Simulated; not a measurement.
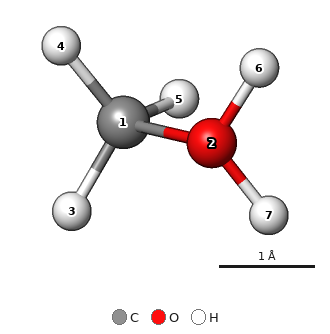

*The starting structure (ball-and-stick view, seen at a tilt; atoms are numbered from 1 in the order of the input).*

Bond lengths as drawn: C–H 1.09 Å, C–O 1.50 Å and H–O 0.97 Å.

**Geometry relaxation of CH$_{5}$O (charge +1)**

The run: geometry relaxation of CH$_{5}$O, charge +1, SMILES C[OH2+]. Method and program: CCSDTQ/STO-3G, RHF, sfX2C.

The geometry comes from this level: PBE0-D4/def2-TZVP. Figures and captions count atoms from 1; the log counts them from 0 in places.

### Log
```
The last accepted step is kept in runs//last_step.txt (removed where the run ends without a failure and the disk answers)
Functional definition: HF
  name "HF"
  exchange = exact_x
  correlation = 0
308 factors; integrals over basis functions are off by at most 8.1e-4 eV
166 factors; integrals over basis functions are off by at most 1.1e-1 eV
mean field evaluation 1: about -3100.7232 eV, gradient 1.5e1 eV
mean field evaluation 2: about -3101.4568 eV, gradient 3.9e0 eV
mean field evaluation 4: about -3101.5063 eV, gradient 1.1e-1 eV
mean field evaluation 8: about -3101.4568 eV, gradient 3.9e0 eV
mean field -3101.50639347 eV, -113.9782576835 hartree, gradient 9.1e-7 eV, S^2 0.000000; 0 other end points of the search recorded, 0 dependent functions left out
2 core orbitals not correlated: weight in the atoms' cores, before any rotation towards them, 1.000 or more for the frozen orbitals, at most 0.000 for the correlated occupied ones
reference -3101.50639347 eV, -113.9782576835 hartree; 7, 7 occupied and 6, 6 virtual orbitals, 166 factors
second order -2.65164876 eV of doubles, -0.00000000 eV of singles
cycle   1  -3.21254346 eV  change   -5.6e-1 eV  update   5.5e-2
cycle   2  -3.49363690 eV  change   -2.8e-1 eV  update   2.0e-2
cycle   3  -3.51528441 eV  change   -2.2e-2 eV  update   4.6e-3
cycle   4  -3.51853955 eV  change   -3.3e-3 eV  update   1.8e-3
cycle   5  -3.51858793 eV  change   -4.8e-5 eV  update   6.6e-4
cycle   6  -3.51834377 eV  change    2.4e-4 eV  update   2.4e-4
cycle   7  -3.51826407 eV  change    8.0e-5 eV  update   7.7e-5
cycle   8  -3.51826556 eV  change   -1.5e-6 eV  update   2.6e-5
cycle   9  -3.51826539 eV  change    1.7e-7 eV  update   9.3e-6
cycle  10  -3.51826290 eV  change    2.5e-6 eV  update   2.5e-6
cycle  11  -3.51826234 eV  change    5.6e-7 eV  update   9.7e-7
the calculation of the forces begins
relax step   1: F+E_penalty+E_count = -3105.02465581 eV  Δ(F+E_penalty+E_count) = +0.000e0 eV  max|allowed force component| = 2.471e0 eV/Å  Δτ_max = 0.0000 Å  (37 SCF iters, accepted)
these checks for a lower state are left out or cut short: starts, cluster_reference, orbital_swaps, neighbouring_geometries, increment
308 factors; integrals over basis functions are off by at most 8.2e-4 eV
166 factors; integrals over basis functions are off by at most 1.1e-1 eV
mean field -3101.46730098 eV, -113.9768210608 hartree, gradient 2.3e-6 eV, S^2 0.000000; 0 other end points of the search recorded, 0 dependent functions left out
2 core orbitals not correlated: weight in the atoms' cores, before any rotation towards them, 1.000 or more for the frozen orbitals, at most 0.000 for the correlated occupied ones
reference -3101.46730098 eV, -113.9768210608 hartree; 7, 7 occupied and 6, 6 virtual orbitals, 166 factors
second order -2.82409902 eV of doubles, -0.00000000 eV of singles
cycle   1  -3.41666188 eV  change   -5.9e-1 eV  update   5.8e-2
cycle   2  -3.72317649 eV  change   -3.1e-1 eV  update   2.2e-2
cycle   3  -3.75100058 eV  change   -2.8e-2 eV  update   5.4e-3
cycle   4  -3.75503298 eV  change   -4.0e-3 eV  update   2.1e-3
cycle   5  -3.75517760 eV  change   -1.4e-4 eV  update   8.2e-4
cycle   6  -3.75486274 eV  change    3.1e-4 eV  update   2.9e-4
cycle   7  -3.75475553 eV  change    1.1e-4 eV  update   9.7e-5
cycle   8  -3.75475129 eV  change    4.2e-6 eV  update   3.3e-5
cycle   9  -3.75474965 eV  change    1.6e-6 eV  update   1.2e-5
cycle  10  -3.75474631 eV  change    3.3e-6 eV  update   3.1e-6
cycle  11  -3.75474499 eV  change    1.3e-6 eV  update   1.3e-6
the calculation of the forces begins
relax step   2: F+E_penalty+E_count = -3105.22204597 eV  Δ(F+E_penalty+E_count) = -1.974e-1 eV  max|allowed force component| = 6.185e-1 eV/Å  Δτ_max = 0.0345 Å  (25 SCF iters, accepted)
these checks for a lower state are left out or cut short: starts, cluster_reference, orbital_swaps, neighbouring_geometries, increment
308 factors; integrals over basis functions are off by at most 8.2e-4 eV
166 factors; integrals over basis functions are off by at most 1.1e-1 eV
mean field evaluation 16: about -3101.3528 eV, gradient 2.0e0 eV
mean field -3101.38042020 eV, -113.9736282514 hartree, gradient 5.0e-6 eV, S^2 0.000000; 0 other end points of the search recorded, 0 dependent functions left out
2 core orbitals not correlated: weight in the atoms' cores, before any rotation towards them, 1.000 or more for the frozen orbitals, at most 0.000 for the correlated occupied ones
reference -3101.38042020 eV, -113.9736282514 hartree; 7, 7 occupied and 6, 6 virtual orbitals, 166 factors
second order -2.90927326 eV of doubles, -0.00000000 eV of singles
cycle   1  -3.51241577 eV  change   -6.0e-1 eV  update   6.0e-2
cycle   2  -3.82832026 eV  change   -3.2e-1 eV  update   2.2e-2
cycle   3  -3.86045238 eV  change   -3.2e-2 eV  update   5.9e-3
cycle   4  -3.86473725 eV  change   -4.3e-3 eV  update   2.2e-3
cycle   5  -3.86489303 eV  change   -1.6e-4 eV  update   8.6e-4
cycle   6  -3.86455866 eV  change    3.3e-4 eV  update   3.0e-4
cycle   7  -3.86444907 eV  change    1.1e-4 eV  update   1.0e-4
cycle   8  -3.86444239 eV  change    6.7e-6 eV  update   3.5e-5
cycle   9  -3.86443997 eV  change    2.4e-6 eV  update   1.2e-5
cycle  10  -3.86443638 eV  change    3.6e-6 eV  update   3.4e-6
cycle  11  -3.86443480 eV  change    1.6e-6 eV  update   1.3e-6
the calculation of the forces begins
relax step   3: F+E_penalty+E_count = -3105.24485500 eV  Δ(F+E_penalty+E_count) = -2.281e-2 eV  max|allowed force component| = 2.296e-1 eV/Å  Δτ_max = 0.0375 Å  (25 SCF iters, accepted)
these checks for a lower state are left out or cut short: starts, cluster_reference, orbital_swaps, neighbouring_geometries, increment
308 factors; integrals over basis functions are off by at most 8.2e-4 eV
166 factors; integrals over basis functions are off by at most 1.1e-1 eV
mean field -3101.37322380 eV, -113.9733637884 hartree, gradient 1.2e-6 eV, S^2 0.000000; 0 other end points of the search recorded, 0 dependent functions left out
2 core orbitals not correlated: weight in the atoms' cores, before any rotation towards them, 1.000 or more for the frozen orbitals, at most 0.000 for the correlated occupied ones
reference -3101.37322380 eV, -113.9733637884 hartree; 7, 7 occupied and 6, 6 virtual orbitals, 166 factors
second order -2.91781810 eV of doubles, -0.00000000 eV of singles
cycle   1  -3.52022316 eV  change   -6.0e-1 eV  update   6.0e-2
cycle   2  -3.83638389 eV  change   -3.2e-1 eV  update   2.3e-2
cycle   3  -3.86969935 eV  change   -3.3e-2 eV  update   6.0e-3
cycle   4  -3.87400488 eV  change   -4.3e-3 eV  update   2.2e-3
cycle   5  -3.87412967 eV  change   -1.2e-4 eV  update   8.7e-4
cycle   6  -3.87378774 eV  change    3.4e-4 eV  update   3.0e-4
cycle   7  -3.87367785 eV  change    1.1e-4 eV  update   1.0e-4
cycle   8  -3.87367084 eV  change    7.0e-6 eV  update   3.5e-5
cycle   9  -3.87366859 eV  change    2.2e-6 eV  update   1.2e-5
cycle  10  -3.87366513 eV  change    3.5e-6 eV  update   3.6e-6
cycle  11  -3.87366336 eV  change    1.8e-6 eV  update   1.4e-6
cycle  12  -3.87366422 eV  change   -8.6e-7 eV  update   4.0e-7
the calculation of the forces begins
relax step   4: F+E_penalty+E_count = -3105.24688802 eV  Δ(F+E_penalty+E_count) = -2.033e-3 eV  max|allowed force component| = 3.931e-2 eV/Å  Δτ_max = 0.0079 Å  (25 SCF iters, accepted)
these checks for a lower state are left out or cut short: starts, cluster_reference, orbital_swaps, neighbouring_geometries, increment
308 factors; integrals over basis functions are off by at most 8.2e-4 eV
166 factors; integrals over basis functions are off by at most 1.1e-1 eV
mean field -3101.37721365 eV, -113.9735104126 hartree, gradient 2.9e-6 eV, S^2 0.000000; 0 other end points of the search recorded, 0 dependent functions left out
2 core orbitals not correlated: weight in the atoms' cores, before any rotation towards them, 1.000 or more for the frozen orbitals, at most 0.000 for the correlated occupied ones
reference -3101.37721365 eV, -113.9735104126 hartree; 7, 7 occupied and 6, 6 virtual orbitals, 166 factors
second order -2.91528347 eV of doubles, -0.00000000 eV of singles
cycle   1  -3.51709018 eV  change   -6.0e-1 eV  update   6.0e-2
cycle   2  -3.83266301 eV  change   -3.2e-1 eV  update   2.2e-2
cycle   3  -3.86584624 eV  change   -3.3e-2 eV  update   5.9e-3
cycle   4  -3.87012115 eV  change   -4.3e-3 eV  update   2.2e-3
cycle   5  -3.87024429 eV  change   -1.2e-4 eV  update   8.6e-4
cycle   6  -3.86990685 eV  change    3.4e-4 eV  update   3.0e-4
cycle   7  -3.86979877 eV  change    1.1e-4 eV  update   1.0e-4
cycle   8  -3.86979192 eV  change    6.8e-6 eV  update   3.5e-5
cycle   9  -3.86978974 eV  change    2.2e-6 eV  update   1.2e-5
cycle  10  -3.86978635 eV  change    3.4e-6 eV  update   3.5e-6
cycle  11  -3.86978458 eV  change    1.8e-6 eV  update   1.4e-6
cycle  12  -3.86978531 eV  change   -7.4e-7 eV  update   3.9e-7
the calculation of the forces begins
relax step   5: F+E_penalty+E_count = -3105.24699896 eV  Δ(F+E_penalty+E_count) = -1.109e-4 eV  max|allowed force component| = 2.047e-2 eV/Å  Δτ_max = 0.0041 Å  (23 SCF iters, accepted)
these checks for a lower state are left out or cut short: starts, cluster_reference, orbital_swaps, neighbouring_geometries, increment
308 factors; integrals over basis functions are off by at most 8.2e-4 eV
166 factors; integrals over basis functions are off by at most 1.1e-1 eV
mean field -3101.37795590 eV, -113.9735376899 hartree, gradient 9.4e-7 eV, S^2 0.000000; 0 other end points of the search recorded, 0 dependent functions left out
2 core orbitals not correlated: weight in the atoms' cores, before any rotation towards them, 1.000 or more for the frozen orbitals, at most 0.000 for the correlated occupied ones
reference -3101.37795590 eV, -113.9735376899 hartree; 7, 7 occupied and 6, 6 virtual orbitals, 166 factors
second order -2.91465763 eV of doubles, -0.00000000 eV of singles
cycle   1  -3.51646159 eV  change   -6.0e-1 eV  update   6.0e-2
cycle   2  -3.83202881 eV  change   -3.2e-1 eV  update   2.2e-2
cycle   3  -3.86515661 eV  change   -3.3e-2 eV  update   5.9e-3
cycle   4  -3.86943514 eV  change   -4.3e-3 eV  update   2.2e-3
cycle   5  -3.86955880 eV  change   -1.2e-4 eV  update   8.7e-4
cycle   6  -3.86922046 eV  change    3.4e-4 eV  update   3.0e-4
cycle   7  -3.86911208 eV  change    1.1e-4 eV  update   1.0e-4
cycle   8  -3.86910512 eV  change    7.0e-6 eV  update   3.5e-5
cycle   9  -3.86910295 eV  change    2.2e-6 eV  update   1.2e-5
cycle  10  -3.86909952 eV  change    3.4e-6 eV  update   3.5e-6
cycle  11  -3.86909780 eV  change    1.7e-6 eV  update   1.4e-6
the calculation of the forces begins
relax step   6: F+E_penalty+E_count = -3105.24705370 eV  Δ(F+E_penalty+E_count) = -5.474e-5 eV  max|allowed force component| = 2.973e-3 eV/Å  Δτ_max = 0.0014 Å  (23 SCF iters, accepted)
308 factors; integrals over basis functions are off by at most 8.2e-4 eV
166 factors; integrals over basis functions are off by at most 1.1e-1 eV
mean field evaluation 32: about -3101.3780 eV, gradient 9.4e-7 eV
mean field -3101.37795590 eV, -113.9735376899 hartree, gradient 9.4e-7 eV, S^2 0.000000; 1 other end points of the search recorded, 0 dependent functions left out
2 core orbitals not correlated: weight in the atoms' cores, before any rotation towards them, 1.000 or more for the frozen orbitals, at most 0.000 for the correlated occupied ones
reference -3101.37795590 eV, -113.9735376899 hartree; 7, 7 occupied and 6, 6 virtual orbitals, 166 factors
second order -2.91465763 eV of doubles, -0.00000000 eV of singles
cycle   1  -3.51646159 eV  change   -6.0e-1 eV  update   6.0e-2
cycle   2  -3.83202881 eV  change   -3.2e-1 eV  update   2.2e-2
cycle   3  -3.86515661 eV  change   -3.3e-2 eV  update   5.9e-3
cycle   4  -3.86943514 eV  change   -4.3e-3 eV  update   2.2e-3
cycle   5  -3.86955880 eV  change   -1.2e-4 eV  update   8.7e-4
cycle   6  -3.86922046 eV  change    3.4e-4 eV  update   3.0e-4
cycle   7  -3.86911208 eV  change    1.1e-4 eV  update   1.0e-4
cycle   8  -3.86910512 eV  change    7.0e-6 eV  update   3.5e-5
cycle   9  -3.86910295 eV  change    2.2e-6 eV  update   1.2e-5
cycle  10  -3.86909952 eV  change    3.4e-6 eV  update   3.5e-6
cycle  11  -3.86909780 eV  change    1.7e-6 eV  update   1.4e-6
```

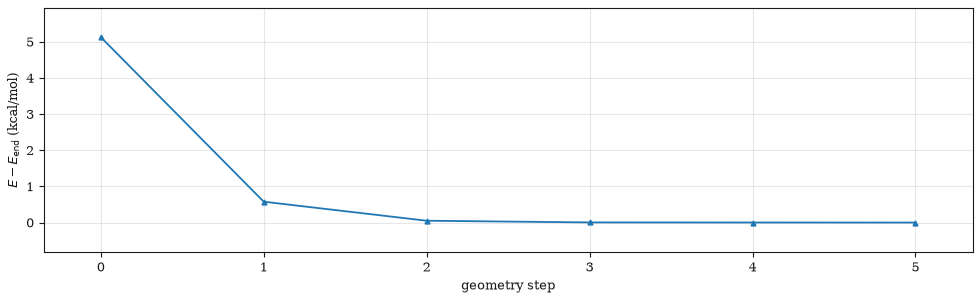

*Progress of the relaxation, step by step (the first geometry is step 0 here and step 1 in the log).*

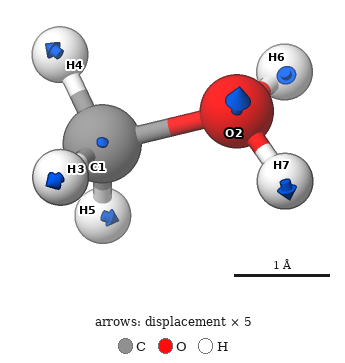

*The starting structure with the displacements as blue arrows, magnified 5 times (ball-and-stick view, seen at a tilt). The two geometries are laid on each other by the best rigid fit.*

Over 5 geometry steps the energy falls by 5.13 kcal/mol. Largest force component: 2.5 eV/Å at the start, 0.003 eV/Å at the end. The atom that moves furthest after the best rigid fit is O2 (0.077 Å). Largest moves by element: O 0.077 Å, H 0.047 Å, C 0.017 Å. Among the contacts that change: O2–H6 0.974 → 1.024 Å, C1–H3 1.086 → 1.120 Å, C1–O2 1.498 → 1.522 Å. Among the angles that change: H6–O2–H7 110.3° → 105.6°, C1–O2–H6 114.4° → 109.9°. (Atoms are counted from 1 in the order of the input.)

```
the calculation of the forces begins
Total energy: -3105.24705370 eV, -114.1157244116 hartree
Relativity: scalar
Atom 0 at    -0.314884    -0.445731    -0.316364 Å, force    -0.000142     0.000576     0.002973 eV/Å
Atom 1 at     0.286987     0.497149     0.715789 Å, force     0.001840     0.002162     0.000455 eV/Å
Atom 2 at    -0.009831    -1.473206     0.006969 Å, force    -0.001056     0.000329    -0.000656 eV/Å
Atom 3 at    -1.422183    -0.298097    -0.242902 Å, force     0.000577    -0.001120    -0.000436 eV/Å
Atom 4 at     0.084987    -0.180683    -1.330065 Å, force     0.000603     0.000339    -0.001856 eV/Å
Atom 5 at     0.066204     1.467198     0.473356 Å, force    -0.000320    -0.001664    -0.000150 eV/Å
Atom 6 at     1.308719     0.433369     0.693217 Å, force    -0.001502    -0.000622    -0.000330 eV/Å
Dipole moment:     0.326167     0.378178    -0.065028 e Å
```

### Trajectory as extended XYZ (Å, eV, eV/Å), 6 frames, from step=1 to step=6
```
7
Properties=species:S:1:pos:R:3:forces:R:3 step=1 energy=-3105.02466
C    -0.3102   -0.4436   -0.3331    0.4700   0.7010   0.6298
O     0.3093    0.5087    0.6432   -1.8049  -1.9875   0.8556
H    -0.0134   -1.4297    0.0116    0.3863  -1.3355   0.3384
H    -1.3807   -0.2926   -0.2300   -1.4188   0.1675   0.0186
H     0.0599   -0.2101   -1.3282    0.4275   0.2221  -1.3753
H     0.0589    1.4404    0.5102   -0.5309   2.3662  -0.5001
H     1.2762    0.4269    0.7263    2.4708  -0.1337   0.0329
7
Properties=species:S:1:pos:R:3:forces:R:3 step=2 energy=-3105.22205
C    -0.3111   -0.4426   -0.3232   -0.0062  -0.0358  -0.1338
O     0.3016    0.5060    0.6740   -0.4191  -0.3724   0.6185
H    -0.0098   -1.4640    0.0103    0.0611  -0.1259   0.0408
H    -1.4141   -0.2960   -0.2379   -0.1395   0.0413   0.0052
H     0.0702   -0.2015   -1.3456    0.0558   0.0345  -0.1528
H     0.0538    1.4717    0.4998    0.0688   0.3583  -0.2165
H     1.3094    0.4264    0.7226    0.3792   0.0999  -0.1614
7
Properties=species:S:1:pos:R:3:forces:R:3 step=3 energy=-3105.24485
C    -0.3125   -0.4427   -0.3154   -0.1261  -0.2003  -0.2296
O     0.2886    0.4975    0.7081    0.0787   0.1318   0.1801
H    -0.0076   -1.4731    0.0086   -0.0335   0.1054  -0.0253
H    -1.4229   -0.2959   -0.2416    0.1123  -0.0158   0.0004
H     0.0823   -0.1850   -1.3366   -0.0273  -0.0075   0.1196
H     0.0612    1.4697    0.4777    0.0719  -0.0682  -0.0096
H     1.3109    0.4295    0.6992   -0.0761   0.0546  -0.0358
7
Properties=species:S:1:pos:R:3:forces:R:3 step=4 energy=-3105.24689
C    -0.3152   -0.4461   -0.3163    0.0114   0.0106  -0.0141
O     0.2879    0.4983    0.7159   -0.0019  -0.0065  -0.0198
H    -0.0109   -1.4748    0.0059    0.0041   0.0290   0.0068
H    -1.4234   -0.2998   -0.2439    0.0260   0.0109   0.0106
H     0.0842   -0.1817   -1.3312   -0.0059  -0.0008   0.0297
H     0.0671    1.4693    0.4746    0.0044  -0.0393  -0.0028
H     1.3103    0.4347    0.6949   -0.0381  -0.0039  -0.0104
7
Properties=species:S:1:pos:R:3:forces:R:3 step=5 energy=-3105.24700
C    -0.3149   -0.4459   -0.3168    0.0009   0.0055   0.0205
O     0.2863    0.4964    0.7160    0.0153   0.0180  -0.0014
H    -0.0090   -1.4726    0.0079   -0.0082  -0.0083  -0.0125
H    -1.4219   -0.2971   -0.2420   -0.0041  -0.0117  -0.0118
H     0.0858   -0.1796   -1.3298   -0.0043  -0.0065  -0.0064
H     0.0658    1.4662    0.4723   -0.0003   0.0019   0.0058
H     1.3080    0.4326    0.6923    0.0008   0.0011   0.0059
7
Properties=species:S:1:pos:R:3:forces:R:3 step=6 energy=-3105.24705
C    -0.3149   -0.4457   -0.3164   -0.0001   0.0006   0.0030
O     0.2870    0.4971    0.7158    0.0018   0.0022   0.0005
H    -0.0098   -1.4732    0.0070   -0.0011   0.0003  -0.0007
H    -1.4222   -0.2981   -0.2429    0.0006  -0.0011  -0.0004
H     0.0850   -0.1807   -1.3301    0.0006   0.0003  -0.0019
H     0.0662    1.4672    0.4734   -0.0003  -0.0017  -0.0001
H     1.3087    0.4334    0.6932   -0.0015  -0.0006  -0.0003
```

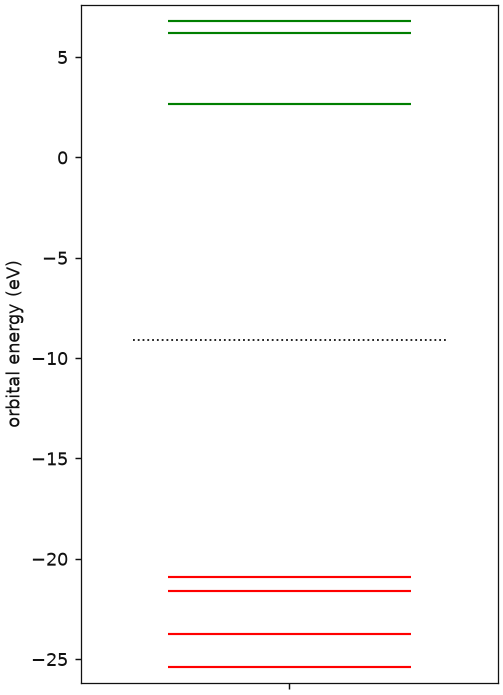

*Orbital energies near the frontier (SCF reference); the dotted line parts filled from empty levels, and levels within 0.02 eV of each other stand side by side.*

Highest filled −20.88 eV, lowest empty 2.68 eV, 23.56 eV apart.

The run was set up as follows.

### Input
```yaml
crystal:
  periodic: [false, false, false]
  atoms:
    - {symbol: C, position_ang: [-0.310200, -0.443600, -0.333100]}
    - {symbol: O, position_ang: [0.309300, 0.508700, 0.643200]}
    - {symbol: H, position_ang: [-0.013400, -1.429700, 0.011600]}
    - {symbol: H, position_ang: [-1.380700, -0.292600, -0.230000]}
    - {symbol: H, position_ang: [0.059900, -0.210100, -1.328200]}
    - {symbol: H, position_ang: [0.058900, 1.440400, 0.510200]}
    - {symbol: H, position_ang: [1.276200, 0.426900, 0.726300]}
basis:
  gaussian:
    orbitals: STO-3G
    fitting: {mean_field: cc-pVTZ-jkfit, correlation: def2-SVP-rifit.json}
relax:
  max_displacement: 0.3
total_charge: 1
correlation:
  method: ccsdtq
hamiltonian:
  pseudopotentials: {relativity: scalar}
output: {orbitals: {seedname: orbitals}}
```

Launched with:
```bash
dft run run.yaml --threads 1 --pin off --max-ram 2610MiB --events-out events.jsonl --progress --plain --runs-dir runs
```

### Key numbers

- outcome: converged
- total energy: −114.115724 hartree
- SCF energy: −113.973538 hartree
- MP2 energy: −114.080649 hartree
- correlation energy: −0.142187 hartree
- basis functions: 15
- largest force: 0.003 eV/Å
- T1 diagnostic: 0.007
- SCF solution under orbital rotations: stable
- HOMO of the SCF reference: −20.88 eV
- LUMO of the SCF reference: 2.68 eV
- hardware: 1 thread of Arm Neoverse N1, 24 GiB of memory available, shared host
- wall time: 83 s
- peak memory: 0.18 GiB
